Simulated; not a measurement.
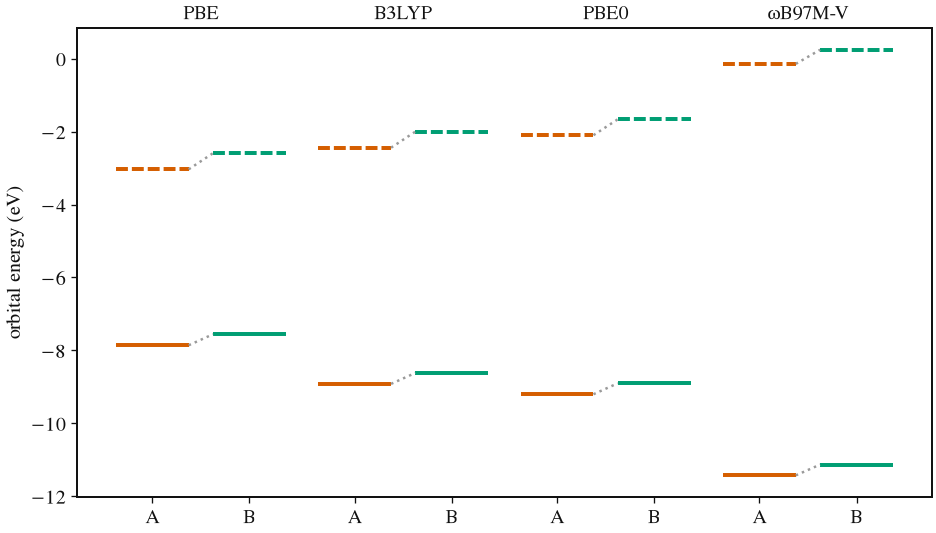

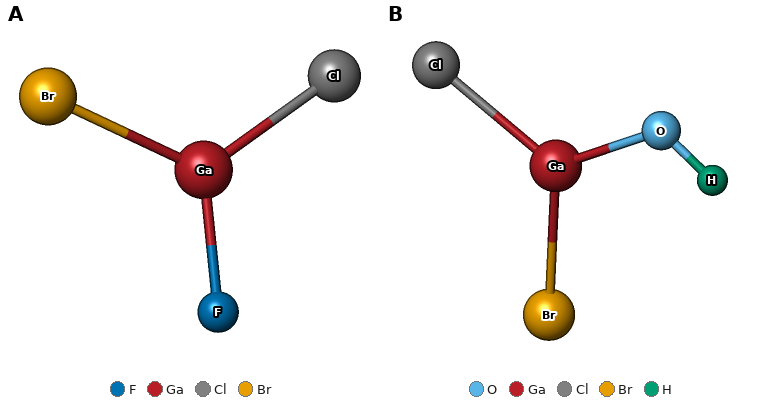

One change: A, GaBrClF (SMILES [F][Ga]([Cl])[Br]), becomes B, GaHOBrCl (SMILES [OH][Ga]([Cl])[Br]). F on Ga is replaced by OH. HOMO (solid) and LUMO (dashed) computed in def2-TZVPP at PBE0-D4/def2-TZVP geometries, both minima by their frequencies, gas phase. Empty levels above zero depend strongly on the basis.

What does the change do to HOMO and LUMO?

PBE: the HOMO rises by 0.30 eV, the LUMO rises by 0.44 eV, and the separation goes from 4.83 to 4.97 eV. B3LYP: the HOMO rises by 0.30 eV, the LUMO rises by 0.44 eV, and the separation goes from 6.48 to 6.62 eV. PBE0: the HOMO rises by 0.30 eV, the LUMO rises by 0.44 eV, and the separation goes from 7.11 to 7.24 eV. ωB97M-V: the HOMO rises by 0.30 eV, the LUMO rises by 0.39 eV, and the separation goes from 11.29 to 11.38 eV.

Do the functionals agree on the effect?

They agree on the direction for both levels; the HOMO shift lies between 0.30 and 0.30 eV and the LUMO shift between 0.39 and 0.44 eV, while the separations themselves differ by up to 6.5 eV between functionals.
